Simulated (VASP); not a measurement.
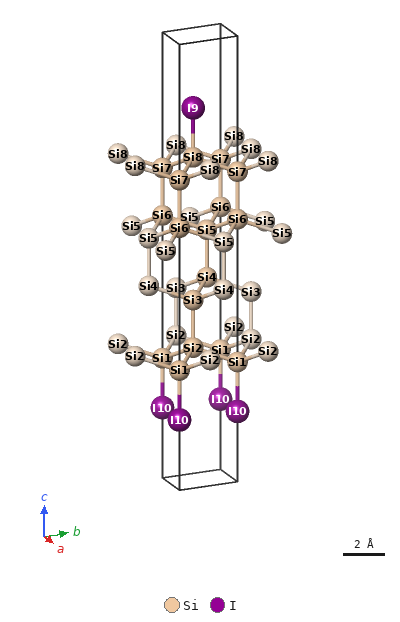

Figure 1. The input geometry (ball-and-stick view of the cell of the calculation, with the vacuum cut short, seen slightly off an axis; neighbours outside the cell are drawn fainter; atoms are numbered from 1 in the order of the input). Near neighbours in the crystal (not all of them lie inside the picture): Si has 1 I at 2.46 Å and 3 Si at 2.37 Å; Si has 4 Si at 2.37 Å; I has 1 Si at 2.46 Å.

## Si4I: geometry relaxation (part 1 of 3)

- system: Si4I (slab, 10 atoms in the cell)
- method: Kohn-Sham DFT of a periodic cell, PBE, VASP PAW PBE potentials, recommended, no spin polarisation (VASP 6.6.1)

INCAR
```
SYSTEM = Si4I
ALGO     = Normal         ! electronic algorithm
DIPOL    = 0.5 0.5 0.500
EDIFF    = 1E-6           ! SCF threshold, eV
EDIFFG   = -0.01          ! ionic threshold
ENCUT    = 700            ! plane-wave cutoff, eV
GGA      = PE             ! functional
IBRION   = 2              ! ionic algorithm
IDIPOL   = 3            
ISIF     = 2              ! what is computed and relaxed
ISMEAR   = 0              ! smearing method
KPAR     = 4            
LASPH    = .TRUE.         ! aspherical terms in the spheres
LCHARG   = .FALSE.        ! write CHGCAR
LDIPOL   = .TRUE.       
LREAL    = .FALSE.        ! projectors in reciprocal space
LWAVE    = .FALSE.        ! write WAVECAR
NELM     = 120            ! most SCF steps
NSW      = 90             ! ionic steps
PREC     = Accurate       ! precision mode
SIGMA    = 0.03           ! smearing width, eV
```

KPOINTS
```
k-points
0
G
  8 8 1
  0 0 0
```

POSCAR
```
Si4I
1.0
    3.8669407200      0.0000000000      0.0000000000
   -1.9334703100      3.3488689400      0.0000000000
    0.0000000000      0.0000000000     29.1813145400
Si I
8 2
Direct
    0.0000000000      0.0000000000      0.3241800500
    0.6666670000      0.3333330000      0.3512295400
    0.6666670000      0.3333330000      0.4323780000
    0.3333330000      0.6666670000      0.4594274900
    0.3333330000      0.6666670000      0.5405759500
    0.0000000000      0.0000000000      0.5676254400
    0.0000000000      0.0000000000      0.6487704600
    0.6666670000      0.3333330000      0.6758199500
    0.6666670000      0.3333330000      0.7601204700
    0.0000000000      0.0000000000      0.2398795300
```

Run on 4 threads of Intel Xeon (Sapphire Rapids), 256 GiB of memory available, shared host.

Run as:
```bash
cat potpaw_PBE.64/Si/POTCAR potpaw_PBE.64/I/POTCAR > POTCAR
mpirun -np 4 vasp_std > vasp.out
```

OSZICAR
```
N       E                     dE             d eps       ncg     rms          rms(c)
DAV:   1     0.261348072177E+03    0.26135E+03   -0.18984E+04   580   0.154E+03
DAV:   2    -0.221795822771E+02   -0.28353E+03   -0.27751E+03   841   0.214E+02
DAV:   3    -0.464477887140E+02   -0.24268E+02   -0.23766E+02   729   0.631E+01
DAV:   4    -0.475524140448E+02   -0.11046E+01   -0.10912E+01   904   0.145E+01
DAV:   5    -0.475777224208E+02   -0.25308E-01   -0.25242E-01   862   0.242E+00    0.122E+01
DAV:   6    -0.469866268865E+02    0.59110E+00   -0.60389E-01   840   0.426E+00    0.689E+00
DAV:   7    -0.467603942153E+02    0.22623E+00   -0.84724E-01   673   0.373E+00    0.146E+00
DAV:   8    -0.467667058009E+02   -0.63116E-02   -0.50375E-02   840   0.104E+00    0.677E-01
DAV:   9    -0.467653252722E+02    0.13805E-02   -0.47665E-03   675   0.312E-01    0.429E-01
DAV:  10    -0.467650802669E+02    0.24501E-03   -0.42995E-03   696   0.281E-01    0.906E-02
DAV:  11    -0.467650813994E+02   -0.11325E-05   -0.52719E-04   758   0.106E-01    0.963E-02
DAV:  12    -0.467650428196E+02    0.38580E-04   -0.17511E-04   728   0.659E-02    0.291E-02
DAV:  13    -0.467650376663E+02    0.51533E-05   -0.81314E-05   686   0.392E-02    0.245E-02
DAV:  14    -0.467651129334E+02   -0.75267E-04   -0.42174E-05   668   0.298E-02    0.963E-03
DAV:  15    -0.467651962188E+02   -0.83285E-04   -0.23063E-05   697   0.193E-02    0.115E-02
DAV:  16    -0.467652649254E+02   -0.68707E-04   -0.52033E-06   641   0.126E-02    0.573E-03
DAV:  17    -0.467653243489E+02   -0.59423E-04   -0.12682E-05   644   0.134E-02    0.494E-03
DAV:  18    -0.467653557488E+02   -0.31400E-04   -0.16451E-06   593   0.612E-03    0.200E-03
DAV:  19    -0.467654187088E+02   -0.62960E-04   -0.39703E-06   610   0.640E-03    0.408E-03
DAV:  20    -0.467654334558E+02   -0.14747E-04   -0.74130E-07   548   0.283E-03    0.238E-03
DAV:  21    -0.467654409865E+02   -0.75307E-05   -0.34229E-07   484   0.171E-03    0.458E-04
DAV:  22    -0.467654423445E+02   -0.13580E-05   -0.76701E-08   447   0.896E-04    0.286E-04
DAV:  23    -0.467654427533E+02   -0.40881E-06   -0.17729E-08   411   0.482E-04
   1 F= -.46765443E+02 E0= -.46765443E+02  d E =-.467654E+02
       N       E                     dE             d eps       ncg     rms          rms(c)
DAV:   1    -0.467677336670E+02   -0.22913E-02   -0.49986E-02   580   0.107E+00    0.281E-01
DAV:   2    -0.467677455514E+02   -0.11884E-04   -0.36046E-03   736   0.305E-01    0.812E-02
DAV:   3    -0.467677576579E+02   -0.12107E-04   -0.49234E-04   774   0.959E-02    0.383E-02
DAV:   4    -0.467677502976E+02    0.73603E-05   -0.21389E-05   824   0.234E-02    0.286E-02
DAV:   5    -0.467677437931E+02    0.65045E-05   -0.17483E-05   699   0.214E-02    0.816E-03
DAV:   6    -0.467677450425E+02   -0.12495E-05   -0.50652E-06   752   0.107E-02    0.799E-03
DAV:   7    -0.467677461478E+02   -0.11053E-05   -0.62910E-07   420   0.388E-03    0.372E-03
DAV:   8    -0.467677476031E+02   -0.14553E-05   -0.14954E-07   426   0.213E-03    0.120E-03
DAV:   9    -0.467677486909E+02   -0.10877E-05   -0.76403E-08   410   0.144E-03    0.444E-04
DAV:  10    -0.467677494044E+02   -0.71357E-06   -0.24084E-08   421   0.873E-04
   2 F= -.46767749E+02 E0= -.46767749E+02  d E =-.230665E-02
       N       E                     dE             d eps       ncg     rms          rms(c)
DAV:   1    -0.467677541250E+02   -0.54341E-05   -0.82584E-05   610   0.436E-02    0.115E-02
DAV:   2    -0.467677545275E+02   -0.40251E-06   -0.59428E-06   704   0.124E-02
   3 F= -.46767755E+02 E0= -.46767755E+02  d E =-.231177E-02
       N       E                     dE             d eps       ncg     rms          rms(c)
DAV:   1    -0.467680824066E+02   -0.32828E-03   -0.12754E-02   580   0.450E-01    0.812E-02
DAV:   2    -0.467681467100E+02   -0.64303E-04   -0.78106E-04   728   0.123E-01    0.273E-02
DAV:   3    -0.467681457567E+02    0.95327E-06   -0.36898E-05   740   0.309E-02    0.179E-02
DAV:   4    -0.467681455731E+02    0.18357E-06   -0.51861E-06   670   0.104E-02
   4 F= -.46768146E+02 E0= -.46768146E+02  d E =-.391046E-03
       N       E                     dE             d eps       ncg     rms          rms(c)
DAV:   1    -0.467682159685E+02   -0.70212E-04   -0.20116E-02   580   0.566E-01    0.104E-01
DAV:   2    -0.467683163812E+02   -0.10041E-03   -0.12331E-03   744   0.155E-01    0.353E-02
DAV:   3    -0.467683146040E+02    0.17772E-05   -0.59269E-05   724   0.390E-02    0.226E-02
DAV:   4    -0.467683141125E+02    0.49151E-06   -0.87087E-06   752   0.133E-02
   5 F= -.46768314E+02 E0= -.46768314E+02  d E =-.559585E-03
       N       E                     dE             d eps       ncg     rms          rms(c)
DAV:   1    -0.467683725951E+02   -0.57991E-04   -0.27495E-03   595   0.225E-01    0.240E-02
DAV:   2    -0.467683847369E+02   -0.12142E-04   -0.16028E-04   760   0.631E-02    0.940E-03
DAV:   3    -0.467683843187E+02    0.41821E-06   -0.10239E-05   784   0.160E-02    0.804E-03
DAV:   4    -0.467683845113E+02   -0.19259E-06   -0.11153E-06   409   0.492E-03
   6 F= -.46768385E+02 E0= -.46768385E+02  d E =-.703988E-04
       N       E                     dE             d eps       ncg     rms          rms(c)
DAV:   1    -0.467683874314E+02   -0.31128E-05   -0.26823E-04   595   0.706E-02    0.793E-03
DAV:   2    -0.467683888846E+02   -0.14532E-05   -0.16139E-05   816   0.197E-02    0.311E-03
DAV:   3    -0.467683888862E+02   -0.16103E-08   -0.71713E-07   380   0.483E-03
   7 F= -.46768389E+02 E0= -.46768389E+02  d E =-.747737E-04
       N       E                     dE             d eps       ncg     rms          rms(c)
DAV:   1    -0.467684265145E+02   -0.37630E-04   -0.12859E-03   590   0.154E-01    0.155E-02
DAV:   2    -0.467684333584E+02   -0.68439E-05   -0.73448E-05   719   0.409E-02    0.849E-03
DAV:   3    -0.467684330024E+02    0.35600E-06   -0.16743E-06   494   0.914E-03
   8 F= -.46768433E+02 E0= -.46768433E+02  d E =-.441162E-04
       N       E                     dE             d eps       ncg     rms          rms(c)
DAV:   1    -0.467684521064E+02   -0.18748E-04   -0.11529E-02   590   0.462E-01    0.477E-02
DAV:   2    -0.467685112622E+02   -0.59156E-04   -0.65220E-04   724   0.122E-01    0.245E-02
DAV:   3    -0.467685077302E+02    0.35321E-05   -0.17332E-05   779   0.271E-02    0.209E-02
DAV:   4    -0.467685073164E+02    0.41378E-06   -0.85128E-06   678   0.130E-02
   9 F= -.46768507E+02 E0= -.46768507E+02  d E =-.118430E-03
       N       E                     dE             d eps       ncg     rms          rms(c)
DAV:   1    -0.467685362627E+02   -0.28533E-04   -0.75040E-04   590   0.114E-01    0.188E-02
DAV:   2    -0.467685404627E+02   -0.42000E-05   -0.44577E-05   792   0.292E-02    0.506E-03
DAV:   3    -0.467685403374E+02    0.12524E-06   -0.12246E-06   442   0.744E-03
  10 F= -.46768540E+02 E0= -.46768540E+02  d E =-.330210E-04
       N       E                     dE             d eps       ncg     rms          rms(c)
DAV:   1    -0.467685660575E+02   -0.25595E-04   -0.69655E-03   590   0.346E-01    0.486E-02
DAV:   2    -0.467686033494E+02   -0.37292E-04   -0.40202E-04   747   0.887E-02    0.179E-02
DAV:   3    -0.467686019157E+02    0.14337E-05   -0.99629E-06   791   0.197E-02    0.152E-02
DAV:   4    -0.467686021503E+02   -0.23460E-06   -0.42327E-06   608   0.911E-03
  11 F= -.46768602E+02 E0= -.46768602E+02  d E =-.948340E-04
```

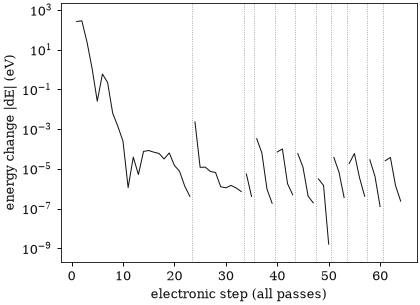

Figure 2. Convergence of the self-consistent field: energy change |dE| against the electronic step. Each stretch between dotted lines is the SCF of one geometry step of a relaxation. The 11 ionic steps take 2 to 23 electronic steps each. The density is held fixed in the first few steps, and dE rises again when its update begins.

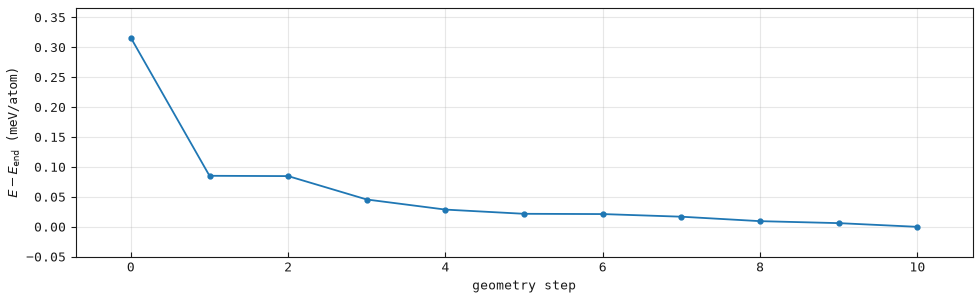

Figure 3. Progress of the relaxation, step by step (steps are counted from 0).

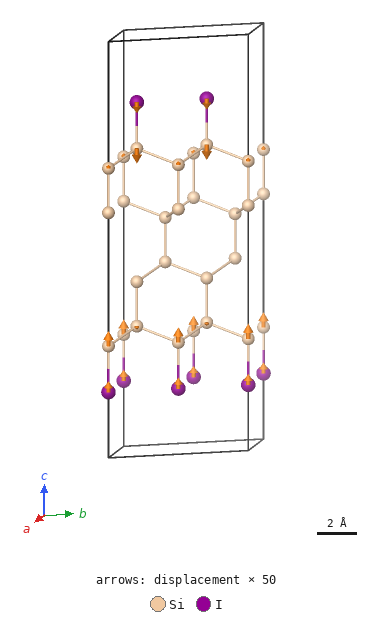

Figure 4. The starting structure with the displacements as orange arrows, magnified 50 times (ball-and-stick view of the 1 × 2 repeat of the cell, with the vacuum cut short, seen slightly off an axis). The largest moves, 0.016 Å, are those of Si1 and Si8. Largest moves by element: Si 0.016 Å, I 0.012 Å. The cell stays as it was. Among the contacts that change: Si1–Si2 2.368 → 2.361 Å, Si1–I10 2.460 → 2.464 Å. After 10 geometry steps the energy has fallen by 0.3 meV per atom. Largest force component: 0.17 eV/Å at the start, 0.0037 eV/Å at the end. (Atoms are counted from 1 in the order of the input.)

Parts of OUTCAR
```
SYSTEM = Si4I
   EDIFF = 1E-6
   EDIFFG = -0.01
   ENCUT = 700
   GGA = PE
   IBRION = 2
   ISIF = 2
   ISMEAR = 0
   LASPH = .TRUE.
   LREAL = .FALSE.
   NELM = 120
   NSW = 90
   PREC = Accurate

 ion  position               nearest neighbor table
   1  0.000  0.000  0.324-   2 2.37   2 2.37   2 2.37  10 2.46
   2  0.667  0.333  0.351-   1 2.37   1 2.37   1 2.37   3 2.37
   3  0.667  0.333  0.432-   4 2.37   4 2.37   4 2.37   2 2.37
   4  0.333  0.667  0.459-   3 2.37   3 2.37   3 2.37   5 2.37
   5  0.333  0.667  0.541-   6 2.37   6 2.37   6 2.37   4 2.37
   6  0.000  0.000  0.568-   7 2.37   5 2.37   5 2.37   5 2.37
   7  0.000  0.000  0.649-   6 2.37   8 2.37   8 2.37   8 2.37
   8  0.667  0.333  0.676-   7 2.37   7 2.37   7 2.37   9 2.46
   9  0.667  0.333  0.760-   8 2.46
  10  0.000  0.000  0.240-   1 2.46

  LATTYP: Found a hexagonal cell.
 ALAT       =     3.8669407200
 C/A-ratio  =     7.5463568368

  Lattice vectors:

 A1 = (   3.8669407200,   0.0000000000,   0.0000000000)
 A2 = (  -1.9334703100,   3.3488689400,   0.0000000000)
 A3 = (   0.0000000000,   0.0000000000,  29.1813145400)

Analysis of symmetry for initial positions (statically):
=====================================================================
 Subroutine PRICEL returns:
 Original cell was already a primitive cell.

 Routine SETGRP: Setting up the symmetry group for a
 hexagonal supercell.

 Subroutine GETGRP returns: Found 12 space group operations
 (whereof  6 operations were pure point group operations)
 out of a pool of 24 trial point group operations.

The static configuration has the point symmetry C_3v.
 The point group associated with its full space group is D_3d.

Analysis of symmetry for dynamics (positions and initial velocities):
=====================================================================
 Subroutine PRICEL returns:
 Original cell was already a primitive cell.

 Routine SETGRP: Setting up the symmetry group for a
 hexagonal supercell.

 Subroutine GETGRP returns: Found 12 space group operations
 (whereof  6 operations were pure point group operations)
 out of a pool of 24 trial point group operations.

The dynamic configuration has the point symmetry C_3v.
 The point group associated with its full space group is D_3d.

 Subroutine INISYM returns: Found 12 space group operations
 (whereof  6 operations are pure point group operations),
 and found     1 'primitive' translations

----------------------------------------------------------------------------------------

                                     Primitive cell

  volume of cell :     377.8945

  direct lattice vectors                    reciprocal lattice vectors
     3.866940720  0.000000000  0.000000000     0.258602361  0.149304137  0.000000000
    -1.933470310  3.348868940  0.000000000     0.000000000  0.298608282  0.000000000
     0.000000000  0.000000000 29.181314540     0.000000000  0.000000000  0.034268504

  length of vectors
     3.866940720  3.866940731 29.181314540     0.298608283  0.298608282  0.034268504

  position of ions in fractional coordinates (direct lattice)
     0.000000000  0.000000000  0.324180050
     0.666667000  0.333333000  0.351229540
     0.666667000  0.333333000  0.432378000
     0.333333000  0.666667000  0.459427490
     0.333333000  0.666667000  0.540575950
     0.000000000  0.000000000  0.567625440
     0.000000000  0.000000000  0.648770460
     0.666667000  0.333333000  0.675819950
     0.666667000  0.333333000  0.760120470
     0.000000000  0.000000000  0.239879530

  ion indices of the primitive-cell ions
   primitive index   ion index
                 1           1
                 2           2
                 3           3
                 4           4
                 5           5
                 6           6
                 7           7
                 8           8
                 9           9
                10          10

----------------------------------------------------------------------------------------

 KPOINTS: k-points

Automatic generation of k-mesh.
 Grid dimensions read from file:
 generate k-points for:    8    8    1

 Generating k-lattice:

  Cartesian coordinates                     Fractional coordinates (reciprocal lattice)
     0.032325295  0.018663017  0.000000000     0.125000000  0.000000000  0.000000000
     0.000000000  0.037326035  0.000000000     0.000000000  0.125000000  0.000000000
     0.000000000  0.000000000  0.034268504     0.000000000  0.000000000  1.000000000

  Length of vectors
     0.037326035  0.037326035  0.034268504

  Shift w.r.t. Gamma in fractional coordinates (k-lattice)
     0.000000000  0.000000000  0.000000000

 Subroutine IBZKPT returns following result:
 ===========================================

 Found     10 irreducible k-points:

 Following reciprocal coordinates:
            Coordinates               Weight
  0.000000  0.000000  0.000000      1.000000
  0.125000 -0.000000  0.000000      6.000000
  0.250000 -0.000000  0.000000      6.000000
  0.375000  0.000000  0.000000      6.000000
  0.500000 -0.000000  0.000000      3.000000
  0.125000  0.125000  0.000000      6.000000
  0.250000  0.125000  0.000000     12.000000
  0.375000  0.125000  0.000000     12.000000
  0.250000  0.250000  0.000000      6.000000
  0.375000  0.250000  0.000000      6.000000
```

The PBE relaxation behind this (10 atoms in its input) took 6.6 min of wall time on 4 MPI ranks of Intel Xeon Platinum 8488C (Sapphire Rapids). The machine was shared with other jobs.
